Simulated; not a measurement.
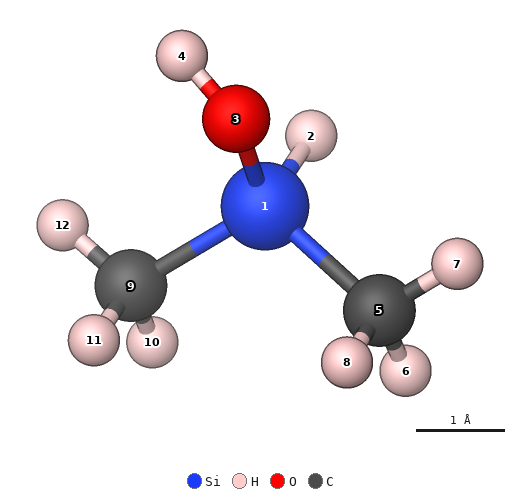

The starting structure (ball-and-stick view, seen at a tilt; atoms are numbered from 1 in the order of the input). Bond lengths as drawn: C–H 1.10 Å, C–Si 1.88 to 1.89 Å, H–O 0.97 Å, H–Si 1.50 Å and O–Si 1.68 Å.

**C$_{2}$H$_{8}$OSi: molecular dynamics (part 1 of 3)**

- system: C$_{2}$H$_{8}$OSi
- method: RKS B3LYP/6-31G*

One setting was made poor on purpose. It belongs to a series of runs on one base structure; here: dynamics from the start. Figures and captions count atoms from 1; the log counts them from 0 in places.

### Output
```
Engine: dft, aarch64-unknown-linux-gnu
Functional definition: B3LYP
  parameter a0 = 0.2
  parameter ax = 0.72
  parameter ac = 0.81
  exchange = (1 - a0 - ax)*slater_x + ax*b88_x + a0*exact_x
  correlation = (1 - ac)*vwn_rpa_c + ac*lyp_c
914 factors; integrals over basis functions are off by at most 5.9e-4 eV
mean field evaluation 1: about -12120.0459 eV, gradient 7.3e1 eV
mean field evaluation 2: about -12110.9682 eV, gradient 9.8e1 eV
mean field evaluation 4: about -12130.9137 eV, gradient 3.3e0 eV
mean field evaluation 8: about -12130.9428 eV, gradient 6.7e-2 eV
mean field -12130.94285888 eV, -445.8039274153 hartree, gradient 3.8e-5 eV, S^2 0.000000; 0 other end points of the search recorded, 0 dependent functions left out
the calculation of the forces begins
reference -12130.94307483 eV, -445.8039353516 hartree; 21, 21 occupied and 59, 59 virtual orbitals, 914 factors
md step     0: t =     0.00 fs  T =   100.0 K  F+E_penalty+E_count = -12130.94285888 eV  E_kin = 0.129260 eV  conserved = -12130.81359888 eV  (24 SCF iters)
these checks for a lower state are left out or cut short: starts, cluster_reference, orbital_swaps, neighbouring_geometries, increment
914 factors; integrals over basis functions are off by at most 6.2e-4 eV
mean field evaluation 16: about -12130.7875 eV, gradient 3.3e0 eV
mean field -12130.82759998 eV, -445.7996917291 hartree, gradient 8.4e-5 eV, S^2 0.000000; 0 other end points of the search recorded, 0 dependent functions left out
[... from here on the field's lines of each further geometry are left out, up to the last ...]
md step     1: t =     2.50 fs  T =    51.7 K  F+E_penalty+E_count = -12130.82759998 eV  E_kin = 0.066824 eV  conserved = -12130.76078138 eV  (24 SCF iters)
md step     2: t =     5.00 fs  T =    56.8 K  F+E_penalty+E_count = -12130.86585373 eV  E_kin = 0.073385 eV  conserved = -12130.79251632 eV  (27 SCF iters)
md step     3: t =     7.50 fs  T =    31.5 K  F+E_penalty+E_count = -12130.80884162 eV  E_kin = 0.040663 eV  conserved = -12130.76829021 eV  (26 SCF iters)
md step     4: t =    10.00 fs  T =    68.7 K  F+E_penalty+E_count = -12130.89731339 eV  E_kin = 0.088761 eV  conserved = -12130.80879389 eV  (24 SCF iters)
md step     5: t =    12.50 fs  T =    45.0 K  F+E_penalty+E_count = -12130.82336360 eV  E_kin = 0.058116 eV  conserved = -12130.76566601 eV  (24 SCF iters)
md step     6: t =    15.00 fs  T =    60.8 K  F+E_penalty+E_count = -12130.87054745 eV  E_kin = 0.078611 eV  conserved = -12130.79256683 eV  (24 SCF iters)
md step     7: t =    17.50 fs  T =    35.5 K  F+E_penalty+E_count = -12130.81227524 eV  E_kin = 0.045840 eV  conserved = -12130.76729009 eV  (25 SCF iters)
md step     8: t =    20.00 fs  T =    71.5 K  F+E_penalty+E_count = -12130.87562768 eV  E_kin = 0.092443 eV  conserved = -12130.78434457 eV  (24 SCF iters)
md step     9: t =    22.50 fs  T =    59.0 K  F+E_penalty+E_count = -12130.81829874 eV  E_kin = 0.076310 eV  conserved = -12130.74355470 eV  (25 SCF iters)
md step    10: t =    25.00 fs  T =    78.5 K  F+E_penalty+E_count = -12130.89512334 eV  E_kin = 0.101455 eV  conserved = -12130.79570742 eV  (24 SCF iters)
md step    11: t =    27.50 fs  T =    39.5 K  F+E_penalty+E_count = -12130.77622566 eV  E_kin = 0.051024 eV  conserved = -12130.72767187 eV  (24 SCF iters)
md step    12: t =    30.00 fs  T =    46.3 K  F+E_penalty+E_count = -12130.76207882 eV  E_kin = 0.059846 eV  conserved = -12130.70505938 eV  (27 SCF iters)
md step    13: t =    32.50 fs  T =    58.5 K  F+E_penalty+E_count = -12130.81983944 eV  E_kin = 0.075663 eV  conserved = -12130.74748766 eV  (24 SCF iters)
md step    14: t =    35.00 fs  T =    83.6 K  F+E_penalty+E_count = -12130.73783419 eV  E_kin = 0.108095 eV  conserved = -12130.63375652 eV  (27 SCF iters)
md step    15: t =    37.50 fs  T =    66.3 K  F+E_penalty+E_count = -12130.47526766 eV  E_kin = 0.085757 eV  conserved = -12130.39430242 eV  (28 SCF iters)
md step    16: t =    40.00 fs  T =   197.0 K  F+E_penalty+E_count = -12130.75446237 eV  E_kin = 0.254629 eV  conserved = -12130.50602073 eV  (27 SCF iters)
md step    17: t =    42.50 fs  T =   598.4 K  F+E_penalty+E_count = -12129.63563192 eV  E_kin = 0.773460 eV  conserved = -12128.87154920 eV  (26 SCF iters)
md step    18: t =    45.00 fs  T =  2918.8 K  F+E_penalty+E_count = -12127.59263869 eV  E_kin = 3.772817 eV  conserved = -12123.81558407 eV  (51 SCF iters)
md step    19: t =    47.50 fs  T =  1198.4 K  F+E_penalty+E_count = -12125.58857568 eV  E_kin = 1.549000 eV  conserved = -12123.95820513 eV  (36 SCF iters)
md step    20: t =    50.00 fs  T =   561.5 K  F+E_penalty+E_count = -12124.87148015 eV  E_kin = 0.725746 eV  conserved = -12124.01210098 eV  (38 SCF iters)
md step    21: t =    52.50 fs  T =   268.9 K  F+E_penalty+E_count = -12124.53143713 eV  E_kin = 0.347637 eV  conserved = -12124.02226875 eV  (38 SCF iters)
md step    22: t =    55.00 fs  T =   130.9 K  F+E_penalty+E_count = -12124.38243315 eV  E_kin = 0.169243 eV  conserved = -12124.03802824 eV  (37 SCF iters)
md step    23: t =    57.50 fs  T =    58.3 K  F+E_penalty+E_count = -12124.28653375 eV  E_kin = 0.075328 eV  conserved = -12124.02986424 eV  (39 SCF iters)
md step    24: t =    60.00 fs  T =    61.7 K  F+E_penalty+E_count = -12124.29521419 eV  E_kin = 0.079751 eV  conserved = -12124.03052517 eV  (39 SCF iters)
md step    25: t =    62.50 fs  T =   125.3 K  F+E_penalty+E_count = -12124.37732801 eV  E_kin = 0.161901 eV  conserved = -12124.02543879 eV  (39 SCF iters)
md step    26: t =    65.00 fs  T =   279.2 K  F+E_penalty+E_count = -12124.59578932 eV  E_kin = 0.360900 eV  conserved = -12124.03491268 eV  (38 SCF iters)
md step    27: t =    67.50 fs  T =   538.1 K  F+E_penalty+E_count = -12124.92591104 eV  E_kin = 0.695522 eV  conserved = -12124.01104226 eV  (37 SCF iters)
md step    28: t =    70.00 fs  T =  1124.8 K  F+E_penalty+E_count = -12125.68545527 eV  E_kin = 1.453936 eV  conserved = -12123.97051086 eV  (37 SCF iters)
md step    29: t =    72.50 fs  T =  2588.4 K  F+E_penalty+E_count = -12127.55117247 eV  E_kin = 3.345789 eV  conserved = -12123.82641352 eV  (32 SCF iters)
md step    30: t =    75.00 fs  T =  1726.7 K  F+E_penalty+E_count = -12130.31964230 eV  E_kin = 2.231898 eV  conserved = -12127.52443981 eV  (55 SCF iters)
md step    31: t =    77.50 fs  T = 19935.6 K  F+E_penalty+E_count = -12123.41822737 eV  E_kin = 25.768754 eV  conserved = -12095.17702216 eV  (28 SCF iters)
md step    32: t =    80.00 fs  T = 69090.4 K  F+E_penalty+E_count = -12123.53229334 eV  E_kin = 89.306291 eV  conserved = -12005.60212572 eV  (58 SCF iters)
md step    33: t =    82.50 fs  T = 40346.0 K  F+E_penalty+E_count = -12123.26003379 eV  E_kin = 52.151223 eV  conserved = -12005.71577537 eV  (146 SCF iters)
md step    34: t =    85.00 fs  T = 24727.2 K  F+E_penalty+E_count = -12123.15980571 eV  E_kin = 31.962443 eV  conserved = -12005.72661542 eV  (80 SCF iters)
md step    35: t =    87.50 fs  T = 15164.5 K  F+E_penalty+E_count = -12123.07663840 eV  E_kin = 19.601601 eV  conserved = -12005.72696708 eV  (39 SCF iters)
md step    36: t =    90.00 fs  T =  9701.9 K  F+E_penalty+E_count = -12123.02436578 eV  E_kin = 12.540650 eV  conserved = -12005.72925379 eV  (37 SCF iters)
md step    37: t =    92.50 fs  T =  6483.3 K  F+E_penalty+E_count = -12123.00000188 eV  E_kin = 8.380342 eV  conserved = -12005.72904488 eV  (38 SCF iters)
md step    38: t =    95.00 fs  T =  4507.7 K  F+E_penalty+E_count = -12123.00956497 eV  E_kin = 5.826602 eV  conserved = -12005.73209575 eV  (36 SCF iters)
md step    39: t =    97.50 fs  T =  3240.8 K  F+E_penalty+E_count = -12123.02923118 eV  E_kin = 4.189120 eV  conserved = -12005.73362639 eV  (37 SCF iters)
the calculation of the forces begins
reference -12123.04762958 eV, -445.5137830904 hartree; 21, 21 occupied and 59, 59 virtual orbitals, 913 factors
913 factors; integrals over basis functions are off by at most 5.4e-4 eV
mean field evaluation 352: about -12123.0473 eV, gradient 1.2e-5 eV
mean field -12123.04730427 eV, -445.5137711352 hartree, gradient 1.2e-5 eV, S^2 0.000000; 1 other end points of the search recorded, 0 dependent functions left out
the calculation of the forces begins
reference -12123.04762958 eV, -445.5137830904 hartree; 21, 21 occupied and 59, 59 virtual orbitals, 913 factors
md step    40: t =   100.00 fs  T =  2394.1 K  F+E_penalty+E_count = -12123.04730427 eV  E_kin = 3.094587 eV  conserved = -12005.73486624 eV  (46 SCF iters)
```

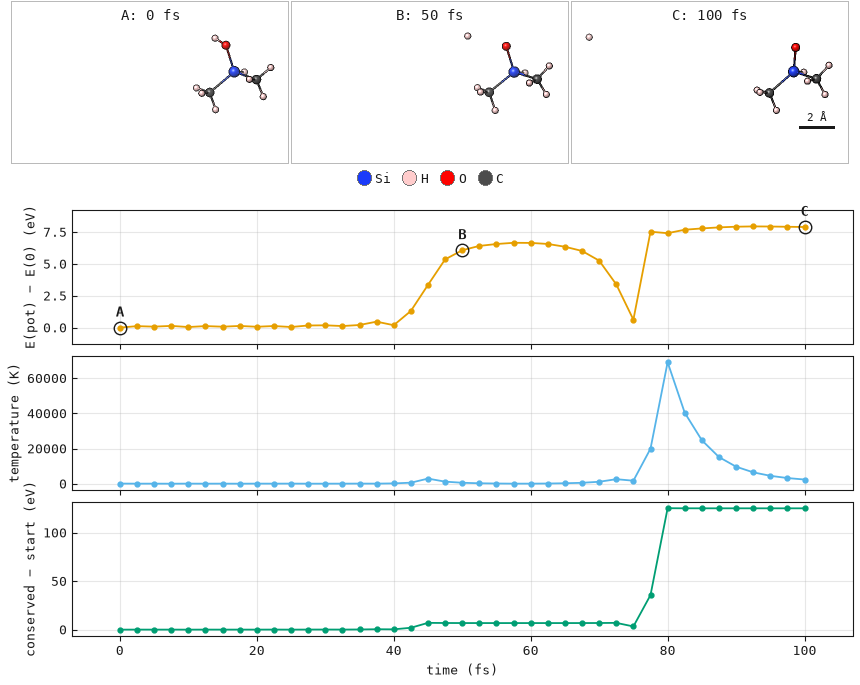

Frames of the molecular dynamics (ball-and-stick, seen at a tilt) above the curves, on which the letters mark them. The trajectory kept here has 41 frames over 100 fs. The temperature starts at 100 K, ranges from 31 to 69090 K and averages 9669 K over the second half. The potential energy ends 7.896 eV above its first value. The conserved quantity stays within 130 eV. After an unweighted best fit of the last frame on the first, the root-mean-square displacement is 3.90 Å, and H4 has moved furthest (12.57 Å).

```
Total energy: -12123.04762958 eV, -445.5137830904 hartree
Atom 0 at     0.041770    -0.035866    -0.072449 Å, force     0.265444     0.552094    -0.461263 eV/Å
Atom 1 at     0.197109    -0.188126     1.399895 Å, force     0.042355    -0.031399     0.064535 eV/Å
Atom 2 at     1.165687     0.871753    -0.836313 Å, force     0.325919    -1.234433     0.223820 eV/Å
Atom 3 at     6.977757   -14.037931     2.223716 Å, force    -0.002218     0.004825    -0.000912 eV/Å
Atom 4 at    -0.977372     1.567802    -0.511356 Å, force    -0.696158     0.628343     0.156237 eV/Å
Atom 5 at    -1.884580     1.554028     0.109629 Å, force    -0.138709    -0.111902     0.088195 eV/Å
Atom 6 at    -0.411958     2.474107    -0.298487 Å, force    -0.073475    -0.032508     0.024677 eV/Å
Atom 7 at    -1.212216     1.525297    -1.570472 Å, force    -0.119249    -0.040092    -0.117828 eV/Å
Atom 8 at    -0.851668    -1.566514    -0.757803 Å, force     0.149404    -0.179886     0.009801 eV/Å
Atom 9 at    -1.877311    -1.603917    -0.337349 Å, force     0.348115     0.091707    -0.153619 eV/Å
Atom 10 at    -0.917229    -1.580329    -1.857825 Å, force    -0.004740     0.081629     0.264380 eV/Å
Atom 11 at    -0.342713    -2.494764    -0.436393 Å, force    -0.096688     0.271622    -0.098022 eV/Å
Dipole moment:    -0.871045     0.384339     0.003349 e Å
```

### Trajectory as extended XYZ (Å, eV, eV/Å), 37 of the 41 frames kept, from step=0 to step=40
```
12
Properties=species:S:1:pos:R:3:forces:R:3 step=0 time_fs=0.0 energy=-12130.94286 temperature=100.0
Si   -0.0026   -0.0546   -0.0601   -0.0139   0.0051   0.0011
H     0.0839   -0.1818    1.4296    0.0006  -0.0007  -0.0014
O     1.5336    0.1074   -0.7112    0.0108  -0.0048  -0.0002
H     2.1579   -0.6035   -0.5121   -0.0064   0.0024  -0.0012
C    -0.9156    1.5188   -0.5162   -0.0018   0.0015   0.0047
H    -1.9357    1.5155   -0.1130    0.0110  -0.0002  -0.0028
H    -0.3996    2.4010   -0.1212   -0.0063  -0.0045  -0.0062
H    -0.9838    1.6296   -1.6046   -0.0004   0.0025   0.0045
C    -0.8916   -1.5809   -0.7201    0.0022  -0.0124  -0.0012
H    -1.8952   -1.6606   -0.2815    0.0177  -0.0006  -0.0084
H    -1.0045   -1.5357   -1.8102    0.0006  -0.0014   0.0180
H    -0.3559   -2.5074   -0.4775   -0.0141   0.0131  -0.0069
12
Properties=species:S:1:pos:R:3:forces:R:3 step=1 time_fs=2.5 energy=-12130.82760 temperature=51.7
Si   -0.0017   -0.0557   -0.0598   -0.2473   0.1370   0.3982
H     0.0591   -0.1697    1.4540    0.0375  -0.0099  -0.3534
O     1.5268    0.1050   -0.7101    1.1028  -0.8960   0.1383
H     2.1791   -0.6281   -0.5425   -0.9273   0.9476  -0.1854
C    -0.9146    1.5310   -0.5183   -0.5098  -1.3060   0.2647
H    -1.9276    1.5058   -0.0893    0.0698   0.0381  -0.1117
H    -0.4155    2.3857   -0.1298    0.5547   0.9425   0.3288
H    -0.9938    1.6092   -1.5933   -0.0723   0.1640  -0.4882
C    -0.8831   -1.5860   -0.7224   -0.8495  -0.2695   0.2983
H    -1.9404   -1.6311   -0.2882    1.2955  -0.1512  -0.3776
H    -1.0115   -1.5120   -1.8226    0.2036  -0.2210   0.4211
H    -0.3163   -2.5187   -0.4506   -0.6576   0.6244  -0.3329
12
Properties=species:S:1:pos:R:3:forces:R:3 step=2 time_fs=5.0 energy=-12130.86585 temperature=56.8
Si   -0.0012   -0.0565   -0.0587   -0.3503   0.2874   0.3461
H     0.0364   -0.1582    1.4572    0.0925  -0.0320  -0.3588
O     1.5243    0.0992   -0.7085   -0.6681   1.1181  -0.2359
H     2.1448   -0.5959   -0.5840    0.9152  -1.0882   0.2196
C    -0.9162    1.5366   -0.5190    0.3131  -0.3558   0.2425
H    -1.9154    1.4985   -0.0722   -0.1060   0.1069  -0.0897
H    -0.3982    2.4268   -0.1187   -0.1426  -0.2513  -0.2706
H    -1.0081    1.5987   -1.6112   -0.0314   0.2172   0.1191
C    -0.8788   -1.5925   -0.7233   -0.3198   0.6656   0.1214
H    -1.9080   -1.6106   -0.3174    0.3589  -0.3028   0.1092
H    -1.0063   -1.5015   -1.8098    0.2679  -0.2753  -0.0016
H    -0.3161   -2.4926   -0.4437   -0.3293  -0.0898  -0.2013
12
Properties=species:S:1:pos:R:3:forces:R:3 step=3 time_fs=7.5 energy=-12130.80884 temperature=31.5
Si   -0.0015   -0.0566   -0.0568   -0.4236   0.3015   0.0126
H     0.0193   -0.1486    1.4389    0.1244  -0.0623  -0.0097
O     1.5192    0.0977   -0.7078    0.8078  -0.2637  -0.0604
H     2.1653   -0.6289   -0.6124   -0.4540   0.3557   0.0113
C    -0.9162    1.5405   -0.5186    0.5571   0.0668   0.0295
H    -1.9095    1.4975   -0.0606   -0.1319   0.1460  -0.0787
H    -0.3894    2.4529   -0.1238   -0.4216  -0.7567  -0.4567
H    -1.0243    1.6011   -1.6220    0.0165   0.1900   0.5143
C    -0.8762   -1.5956   -0.7235    0.9812   1.5649  -0.3865
H    -1.8542   -1.6082   -0.3402   -1.5675  -0.3270   0.8269
H    -0.9852   -1.5075   -1.7970    0.1960  -0.2029  -0.5173
H    -0.3355   -2.4718   -0.4488    0.3155  -1.0123   0.1146
12
Properties=species:S:1:pos:R:3:forces:R:3 step=4 time_fs=10.0 energy=-12130.89731 temperature=68.7
Si   -0.0027   -0.0562   -0.0549   -0.3929   0.3689  -0.3403
H     0.0096   -0.1428    1.4201    0.1386  -0.0907   0.3600
O     1.5172    0.0951   -0.7073    0.8802  -0.2947  -0.0763
H     2.1587   -0.6405   -0.6401   -0.5128   0.4064   0.0348
C    -0.9134    1.5446   -0.5180   -0.2080  -0.8368   0.1184
H    -1.9115    1.5052   -0.0536    0.0705   0.1300  -0.1187
H    -0.4058    2.4338   -0.1563    0.1803   0.2039   0.0702
H    -1.0396    1.6149   -1.6021   -0.0191   0.1035  -0.0487
C    -0.8686   -1.5909   -0.7257   -0.2613   0.2887   0.2395
H    -1.8942   -1.6254   -0.3134    0.2583  -0.1819  -0.0944
H    -0.9522   -1.5257   -1.8152    0.0329  -0.1482  -0.0486
H    -0.3361   -2.5117   -0.4470   -0.1666   0.0510  -0.0958
12
Properties=species:S:1:pos:R:3:forces:R:3 step=6 time_fs=15.0 energy=-12130.87055 temperature=60.8
Si   -0.0073   -0.0527   -0.0532   -0.0875   0.2144   0.0189
H     0.0145   -0.1469    1.4443    0.0852  -0.0342  -0.0710
O     1.5175    0.0924   -0.7074    1.1350  -0.7997  -0.0507
H     2.1355   -0.6849   -0.6838   -0.9040   0.9357   0.0592
C    -0.9127    1.5386   -0.5148    0.1965   0.4308  -0.1830
H    -1.9040    1.5416   -0.0551   -0.1308   0.0480   0.1442
H    -0.3845    2.4639   -0.1881   -0.1903  -0.6059  -0.0149
H    -1.0744    1.6535   -1.5985    0.1152  -0.1891   0.1218
C    -0.8604   -1.5829   -0.7263   -0.1180  -0.4932  -0.0926
H    -1.8728   -1.6789   -0.3107   -0.0987   0.1552  -0.2546
H    -0.8908   -1.5811   -1.8269   -0.2577   0.1718   0.1577
H    -0.3789   -2.5358   -0.4650    0.2550   0.1663   0.1651
```

Timing: the B3LYP/6-31G* dynamics run behind this (12 atoms in its input) took 3 min of wall time on one thread of Arm Neoverse V1, with a peak memory of 0.16 GiB. The command was `dft run input.yaml --threads 1 --pin off --max-ram 2048MiB --backend cpu --events-out ev --progress --plain --runs-dir out`. The host was shared, so the time is rough. The program was a development build.
